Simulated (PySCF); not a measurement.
C2H9FN2Si2

```xyz
16

N     2.2134    0.9504   -0.1372
Si    0.9754    0.0238   -0.8879
C    -0.6653    0.9682   -0.7338
C    -1.3528    0.5094    0.5448
F    -0.7481    1.1585    1.6291
Si   -1.0714   -1.3736    0.7769
N     0.4170   -1.4334   -0.0895
H     3.1535    0.5940   -0.0894
H     1.9862    1.4486    0.7100
H     1.4306   -0.3206   -2.2310
H    -0.5419    2.0508   -0.7232
H    -1.3162    0.7242   -1.5716
H    -2.3978    0.8358    0.5803
H    -2.1315   -2.1518    0.1255
H    -0.9238   -1.6998    2.1942
H     0.9651   -2.2756   -0.1087
```

Geometry: GFN2-xTB.

The calculation used PBE0/def2-SVPD, SCF density, gas phase in PySCF.

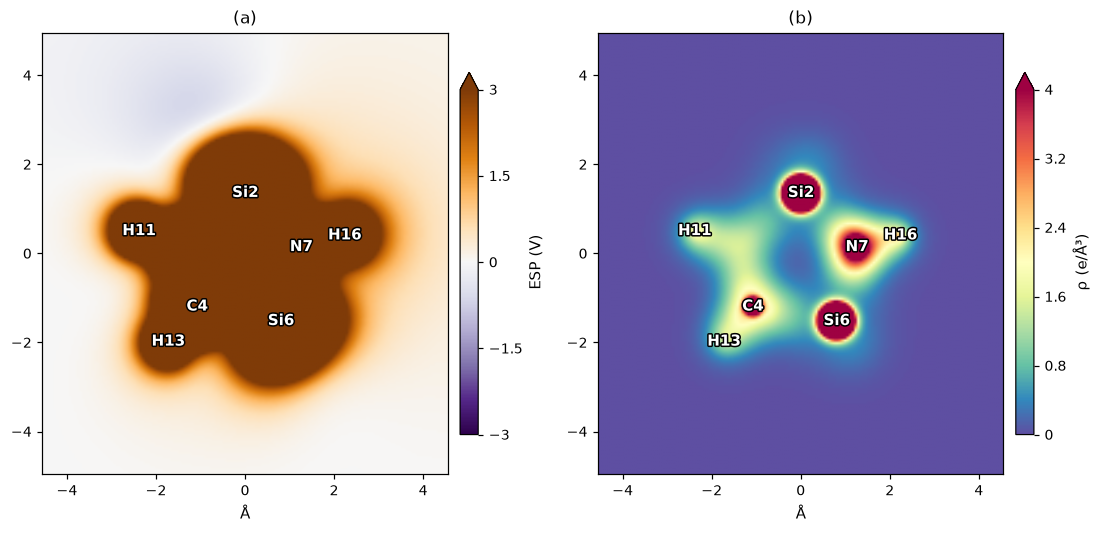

Figure 1. (a) molecular electrostatic potential; (b) electron density on the plane of atoms Si2, N7 and Si6.

### Read the bonding off the picture.

- Atoms in the plane: Si, C, N and H.
- Si–N (1.72 Å): the density is about 1.1 e/Å³ at the midpoint.
- C–Si (1.92 Å): the density is about 0.95 e/Å³ at the midpoint.
- N–H (1.01 Å): ρ at the midpoint is about 2.8 e/Å³.
- C–H (1.10 Å): the density is about 2 e/Å³ at the midpoint.
- In this plane, outside the dense part of the molecule, the potential is most negative (−0.6 V) near N1, which lies off the plane.

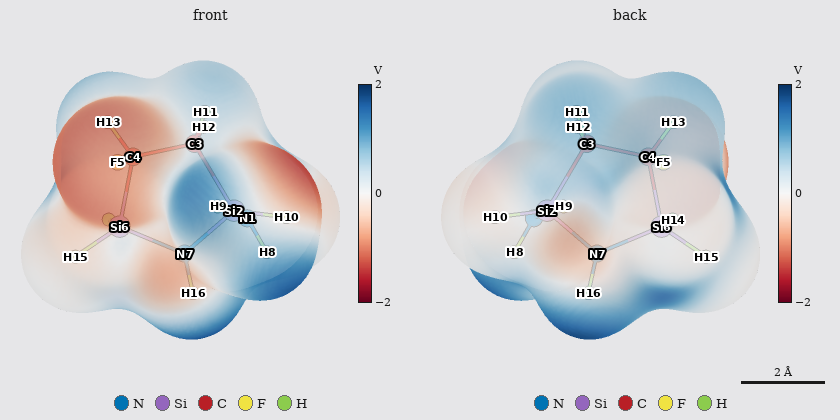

Figure 2. The electrostatic potential painted on the density surface at 0.002 e/bohr³, seen from the front and from behind; red is negative and blue positive.

### Describe the electrostatic potential map.

The most negative region (about −1.3 V) lies over N1, the most positive (about +1.7 V) over H8 and H16. N1 is a likely acceptor of a hydrogen bond.

### What dipole moment does the calculation give?

Its dipole moment is 1.39 D.

Time and hardware: the TDDFT PBE0/def2-SVPD run behind this (16 atoms in its input) took 91 s (wall time) on one thread of Arm Neoverse N1, with a peak memory of 0.89 GiB. The host was shared, so the time is rough.
